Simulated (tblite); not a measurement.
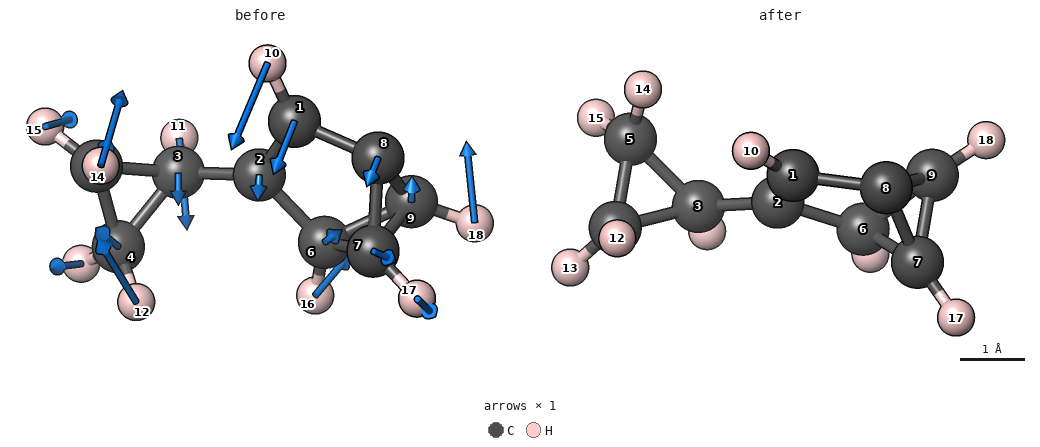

The structure of C9H9 (multiplicity 2) before (left) and after (right) a relaxation, at one scale. The blue arrows give the displacements, at their true length.

The picture is a ball-and-stick view, seen at a tilt.

Computed with GFN2-xTB geometry optimisation, gas phase in tblite 0.8.0. 

Question: Summarise the run.

Answer: After 126 geometry steps the energy has fallen by 14.7 kcal/mol. H10 moves most after the best rigid fit: 1.68 Å. By element the largest moves are H 1.68 Å, C 1.02 Å. Some distances before and after: C7–C8 1.463 → 1.499 Å, C8–C9 1.471 → 1.499 Å, C2–C3 1.439 → 1.465 Å, C2–C6 1.481 → 1.503 Å. Bond angles that change, for instance: C9–C7–H17 110.8° → 135.7°, C8–C7–H17 129.1° → 137.1°, C2–C1–H10 128.1° → 131.0°. Among other motions, torsion angles change about C2–C3 by about 90°.

The GFN2-xTB geometry optimisation behind this (18 atoms in its input) took 0.63 s on one thread of AMD EPYC 9R45, with a peak memory of 0.18 GiB. The host was shared with other jobs, which can slow a run.
